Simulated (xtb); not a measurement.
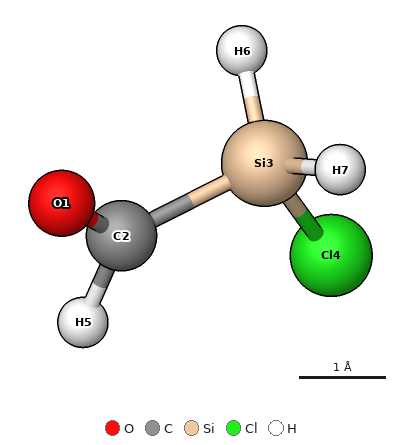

Figure 1. The input geometry (ball-and-stick view, seen at a tilt; atoms are numbered from 1 in the order of the input).

## Geometry relaxation, with input and output: CH$_{3}$ClOSi (part 1 of 3)

The run: geometry relaxation of CH$_{3}$ClOSi, SMILES O=C[SiH2]Cl. Method and program: GFN2-xTB (xtb 6.7.1 later snapshot).

Output:
```
* xtb version 6.7.1
   ID    Z sym.   atoms
    1    8 O      1
    2    6 C      2
    3   14 Si     3
    4   17 Cl     4
    5    1 H      5-7

           -------------------------------------------------
          |                Calculation Setup                |
           -------------------------------------------------

          program call               : xtb geom.xyz --input input.inp --gfn 2 --opt normal
          coordinate file            : geom.xyz
          omp threads                :                     1

           -------------------------------------------------
          |                 G F N 2 - x T B                 |
           -------------------------------------------------

      * Hamiltonian:
        H0-scaling (s, p, d)           1.850000    2.230000    2.230000
        zeta-weighting                 0.500000
      * Dispersion:
        s8                             2.700000
        a1                             0.520000
        a2                             5.000000
        s9                             5.000000
      * Repulsion:
        kExp                           1.500000    1.000000
        rExp                           1.000000
      * Coulomb:
        alpha                          2.000000
        third order                    shell-resolved
        anisotropic                    true
        a3                             3.000000
        a5                             4.000000
        cn-shift                       1.200000
        cn-exp                         4.000000
        max-rad                        5.000000

          ...................................................
          :                      SETUP                      :
          :.................................................:
          :  # basis functions                  31          :
          :  # atomic orbitals                  29          :
          :  # shells                           13          :
          :  # electrons                        24          :
          :  max. iterations                   250          :
          :  Hamiltonian                  GFN2-xTB          :
          :  restarted?                      false          :
          :  GBSA solvation                  false          :
          :  PC potential                    false          :
          :  electronic temp.          300.0000000     K    :
          :  accuracy                    1.0000000          :
          :  -> integral cutoff          0.2500000E+02      :
          :  -> integral neglect         0.1000000E-07      :
          :  -> SCF convergence          0.1000000E-05 Eh   :
          :  -> wf. convergence          0.1000000E-03 e    :
          :  Broyden damping             0.4000000          :
          :  net charge                          0          :
          :  unpaired electrons                  0          :
          ...................................................

 iter      E             dE          RMSdq      gap      omega  full diag
   1    -14.0003856 -0.140004E+02  0.819E+00    2.82       0.0  T
   2    -14.0725512 -0.721657E-01  0.371E+00    2.20       1.0  T
   3    -14.0770823 -0.453108E-02  0.277E+00    2.51       1.0  T
   4    -14.0817822 -0.469988E-02  0.114E+00    2.30       1.0  T
   5    -14.0835472 -0.176496E-02  0.518E-01    2.37       1.0  T
   6    -14.0834608  0.863951E-04  0.293E-01    2.37       1.0  T
   7    -14.0836609 -0.200114E-03  0.104E-01    2.37       1.0  T
   8    -14.0836645 -0.360783E-05  0.393E-02    2.37       1.0  T
   9    -14.0836690 -0.451118E-05  0.126E-02    2.37       3.0  T
  10    -14.0836691 -0.864848E-07  0.115E-02    2.37       3.3  T
  11    -14.0836695 -0.432341E-06  0.278E-03    2.37      13.6  T
  12    -14.0836695  0.100978E-07  0.259E-03    2.37      14.6  T
  13    -14.0836695 -0.204277E-07  0.609E-04    2.37      62.0  T
  14    -14.0836695 -0.151887E-09  0.639E-04    2.37      59.1  T

   *** convergence criteria satisfied after 14 iterations ***

         #    Occupation            Energy/Eh            Energy/eV
      -------------------------------------------------------------
         1        2.0000           -1.0711101             -29.1464
       ...           ...                  ...                  ...
         6        2.0000           -0.5366402             -14.6027
         7        2.0000           -0.5032115             -13.6931
         8        2.0000           -0.4791462             -13.0382
         9        2.0000           -0.4767183             -12.9722
        10        2.0000           -0.4525241             -12.3138
        11        2.0000           -0.4455261             -12.1234
        12        2.0000           -0.3982046             -10.8357 (HOMO)
        13                         -0.3110064              -8.4629 (LUMO)
        14                         -0.2240729              -6.0973
        15                         -0.2138744              -5.8198
        16                         -0.1651267              -4.4933
        17                         -0.0835108              -2.2724
       ...                                ...                  ...
        29                          0.8570126              23.3205
      -------------------------------------------------------------
                  HL-Gap            0.0871982 Eh            2.3728 eV
             Fermi-level           -0.3546055 Eh           -9.6493 eV

 SCC (total)                   0 d,  0 h,  0 min,  0.004 sec
 SCC setup                      ...        0 min,  0.000 sec (  1.312%)
 Dispersion                     ...        0 min,  0.000 sec (  0.546%)
 classical contributions        ...        0 min,  0.000 sec (  0.111%)
 integral evaluation            ...        0 min,  0.000 sec ( 12.840%)
 iterations                     ...        0 min,  0.002 sec ( 63.598%)
 molecular gradient             ...        0 min,  0.001 sec ( 20.060%)
 printout                       ...        0 min,  0.000 sec (  1.308%)

         :::::::::::::::::::::::::::::::::::::::::::::::::::::
         ::                     SUMMARY                     ::
         :::::::::::::::::::::::::::::::::::::::::::::::::::::
         :: total energy             -14.003663228362 Eh    ::
         :: gradient norm              0.110952268650 Eh/a0 ::
         :: HOMO-LUMO gap              2.372784100727 eV    ::
         ::.................................................::
         :: SCC energy               -14.083667892935 Eh    ::
         :: -> isotropic ES            0.038643676079 Eh    ::
         :: -> anisotropic ES         -0.000688809572 Eh    ::
         :: -> anisotropic XC          0.002658990148 Eh    ::
         :: -> dispersion             -0.003993966129 Eh    ::
         :: repulsion energy           0.080004664574 Eh    ::
         :: add. restraining           0.000000000000 Eh    ::
         :: total charge               0.000000000000 e     ::
         :::::::::::::::::::::::::::::::::::::::::::::::::::::

      -----------------------------------------------------------
     |                   =====================                   |
     |                        A N C O P T                        |
     |                   =====================                   |
     |               Approximate Normal Coordinate               |
     |                Rational Function Optimizer                |
      -----------------------------------------------------------

          ...................................................
          :                      SETUP                      :
          :.................................................:
          :   optimization level            normal          :
          :   max. optcycles                   200          :
          :   ANC micro-cycles                  20          :
          :   degrees of freedom                15          :
          :.................................................:
          :   RF solver                   davidson          :
          :   write xtbopt.log                true          :
          :   linear?                        false          :
          :   energy convergence         0.5000000E-05 Eh   :
          :   grad. convergence          0.1000000E-02 Eh/α :
          :   maximum RF displ.          1.0000000          :
          :   Hlow (freq-cutoff)         0.1000000E-01      :
          :   Hmax (freq-cutoff)         5.0000000          :
          :   S6 in model hess.         20.0000000          :
          ...................................................

generating ANC from exact Hessian ...
Using Lindh-Hessian
 Shifting diagonal of input Hessian by    9.8033281198217984E-003
 Lowest  eigenvalues of input Hessian
    0.000000    0.000000    0.000000    0.000000    0.000000    0.000000
    0.010000    0.011430    0.014741    0.023007    0.028274    0.034022
    0.041504    0.063833    0.133074    0.227947    0.394130    0.564926
 Highest eigenvalues
    0.227947    0.394130    0.564926    0.759369    0.818053    1.844776

........................................................................
.............................. CYCLE    1 ..............................
........................................................................

 iter      E             dE          RMSdq      gap      omega  full diag
   1    -14.0836695 -0.140837E+02  0.431E-04    2.37       0.0  T
   2    -14.0836695 -0.435222E-09  0.184E-04    2.37     204.9  T
   3    -14.0836695 -0.124921E-09  0.763E-05    2.37     495.5  T
     SCC iter.                  ...        0 min,  0.001 sec
     gradient                   ...        0 min,  0.001 sec
 * total energy  :   -14.0036632 Eh     change       -0.1007155E-08 Eh
   gradient norm :     0.1109511 Eh/α   predicted     0.0000000E+00 (-100.00%)
   displ. norm   :     0.2495711 α      lambda       -0.1672429E-01
   maximum displ.:     0.1101513 α      in ANC's #2, #12, #7, ...

........................................................................
.............................. CYCLE    2 ..............................
........................................................................

 iter      E             dE          RMSdq      gap      omega  full diag
   1    -14.0973970 -0.140974E+02  0.891E-01    2.42       0.0  T
   2    -14.0975432 -0.146235E-03  0.660E-01    2.41       1.0  T
   3    -14.0974889  0.542904E-04  0.248E-01    2.42       1.0  T
   4    -14.0975814 -0.924763E-04  0.142E-01    2.41       1.0  T
   5    -14.0976012 -0.198480E-04  0.459E-02    2.42       1.0  T
   6    -14.0976053 -0.409890E-05  0.311E-02    2.42       1.2  T
   7    -14.0976066 -0.124441E-05  0.176E-02    2.42       2.1  T
   8    -14.0976070 -0.464581E-06  0.853E-03    2.42       4.4  T
   9    -14.0976073 -0.255872E-06  0.336E-03    2.42      11.3  T
  10    -14.0976073 -0.223788E-07  0.187E-03    2.42      20.3  T
  11    -14.0976073 -0.577789E-08  0.860E-04    2.42      43.9  T
  12    -14.0976073 -0.163881E-08  0.514E-04    2.42      73.5  T
     SCC iter.                  ...        0 min,  0.001 sec
     gradient                   ...        0 min,  0.001 sec
 * total energy  :   -14.0133149 Eh     change       -0.9651672E-02 Eh
   gradient norm :     0.0395446 Eh/α   predicted    -0.8882989E-02 (  -7.96%)
   displ. norm   :     0.6182717 α      lambda       -0.1622679E-01
   maximum displ.:     0.4510797 α      in ANC's #2, #1, #6, ...

........................................................................
.............................. CYCLE    3 ..............................
........................................................................

 iter      E             dE          RMSdq      gap      omega  full diag
   1    -14.0945023 -0.140945E+02  0.252E+00    2.13       0.0  T
   2    -14.0947954 -0.293055E-03  0.157E+00    2.15       1.0  T
   3    -14.0948045 -0.913257E-05  0.285E-01    2.14       1.0  T
   4    -14.0948967 -0.921922E-04  0.163E-01    2.15       1.0  T
   5    -14.0949178 -0.211214E-04  0.667E-02    2.15       1.0  T
   6    -14.0949207 -0.287732E-05  0.267E-02    2.15       1.4  T
   7    -14.0949215 -0.829910E-06  0.208E-02    2.15       1.8  T
   8    -14.0949224 -0.900701E-06  0.129E-02    2.15       2.9  T
   9    -14.0949228 -0.417728E-06  0.566E-03    2.15       6.7  T
  10    -14.0949229 -0.414625E-07  0.328E-03    2.15      11.5  T
  11    -14.0949229 -0.188541E-07  0.164E-03    2.15      23.1  T
  12    -14.0949229 -0.791148E-08  0.869E-04    2.15      43.5  T
  13    -14.0949229 -0.106027E-08  0.252E-04    2.15     150.0  T
     SCC iter.                  ...        0 min,  0.002 sec
     gradient                   ...        0 min,  0.001 sec
 * total energy  :   -14.0000652 Eh     change        0.1324966E-01 Eh
   gradient norm :     0.0859405 Eh/α   predicted    -0.1121482E-01 (-184.64%)
   displ. norm   :     0.3398543 α      lambda       -0.2183269E-01
   maximum displ.:     0.2023372 α      in ANC's #2, #6, #1, ...

........................................................................
.............................. CYCLE    4 ..............................
........................................................................

 iter      E             dE          RMSdq      gap      omega  full diag
   1    -14.1058193 -0.141058E+02  0.155E+00    2.45       0.0  T
   2    -14.1059494 -0.130149E-03  0.976E-01    2.43       1.0  T
   3    -14.1059698 -0.204106E-04  0.182E-01    2.43       1.0  T
   4    -14.1059923 -0.224531E-04  0.106E-01    2.43       1.0  T
   5    -14.1060038 -0.115371E-04  0.467E-02    2.43       1.0  T
   6    -14.1060055 -0.170225E-05  0.191E-02    2.43       2.0  T
   7    -14.1060060 -0.439076E-06  0.154E-02    2.43       2.5  T
   8    -14.1060065 -0.582261E-06  0.892E-03    2.43       4.2  T
   9    -14.1060067 -0.169058E-06  0.377E-03    2.43      10.0  T
  10    -14.1060067 -0.170413E-07  0.255E-03    2.43      14.8  T
  11    -14.1060067 -0.127789E-07  0.122E-03    2.43      30.9  T
  12    -14.1060067 -0.433429E-08  0.603E-04    2.43      62.7  T
  13    -14.1060067 -0.425187E-09  0.134E-04    2.43     283.0  T
     SCC iter.                  ...        0 min,  0.002 sec
     gradient                   ...        0 min,  0.001 sec
 * total energy  :   -14.0144095 Eh     change       -0.1434430E-01 Eh
   gradient norm :     0.0249181 Eh/α   predicted    -0.1217719E-01 ( -15.11%)
   displ. norm   :     0.2250584 α      lambda       -0.2879158E-02
   maximum displ.:     0.1931222 α      in ANC's #2, #1, #4, ...

........................................................................
.............................. CYCLE    5 ..............................
........................................................................

 iter      E             dE          RMSdq      gap      omega  full diag
   1    -14.1025083 -0.141025E+02  0.782E-01    2.40       0.0  T
   2    -14.1025472 -0.388875E-04  0.507E-01    2.41       1.0  T
   3    -14.1025215  0.257372E-04  0.123E-01    2.41       1.0  T
   4    -14.1025551 -0.335724E-04  0.727E-02    2.41       1.0  T
   5    -14.1025598 -0.478785E-05  0.181E-02    2.41       2.1  T
   6    -14.1025604 -0.572158E-06  0.119E-02    2.41       3.2  T
   7    -14.1025605 -0.120741E-06  0.540E-03    2.41       7.0  T
   8    -14.1025606 -0.345258E-07  0.266E-03    2.41      14.2  T
   9    -14.1025606 -0.158144E-07  0.157E-03    2.41      24.1  T
  10    -14.1025606 -0.738919E-08  0.830E-04    2.41      45.5  T
  11    -14.1025606 -0.921094E-09  0.241E-04    2.41     156.9  T
     SCC iter.                  ...        0 min,  0.001 sec
     gradient                   ...        0 min,  0.001 sec
 * total energy  :   -14.0152377 Eh     change       -0.8281424E-03 Eh
   gradient norm :     0.0163145 Eh/α   predicted    -0.1512493E-02 (  82.64%)
   displ. norm   :     0.0770383 α      lambda       -0.5622980E-03
   maximum displ.:     0.0623504 α      in ANC's #2, #4, #3, ...

........................................................................
.............................. CYCLE    6 ..............................
........................................................................

 iter      E             dE          RMSdq      gap      omega  full diag
   1    -14.1051742 -0.141052E+02  0.276E-01    2.43       0.0  T
   2    -14.1051819 -0.774664E-05  0.184E-01    2.43       1.0  T
   3    -14.1051749  0.701921E-05  0.608E-02    2.43       1.0  T
   4    -14.1051840 -0.908523E-05  0.271E-02    2.43       1.4  T
   5    -14.1051846 -0.607568E-06  0.784E-03    2.43       4.8  T
   6    -14.1051847 -0.999894E-07  0.502E-03    2.43       7.5  T
   7    -14.1051847 -0.221688E-07  0.253E-03    2.43      15.0  T
   8    -14.1051847 -0.114186E-07  0.137E-03    2.43      27.5  T
   9    -14.1051847 -0.569915E-08  0.617E-04    2.43      61.3  T
  10    -14.1051847 -0.945326E-09  0.300E-04    2.43     126.1  T
     SCC iter.                  ...        0 min,  0.001 sec
     gradient                   ...        0 min,  0.001 sec
 * total energy  :   -14.0154811 Eh     change       -0.2434617E-03 Eh
   gradient norm :     0.0026326 Eh/α   predicted    -0.2828195E-03 (  16.17%)
   displ. norm   :     0.0242270 α      lambda       -0.2163132E-04
   maximum displ.:     0.0127121 α      in ANC's #3, #2, #6, ...

........................................................................
.............................. CYCLE    7 ..............................
........................................................................
```

Cost: the xtb run behind this (7 atoms in its input) took 0.05 s of wall time on one thread of Arm Neoverse V2. Command: `xtb geom.xyz --input input.inp --gfn 2 --opt normal > out.txt`. The host was shared, so the time is rough.
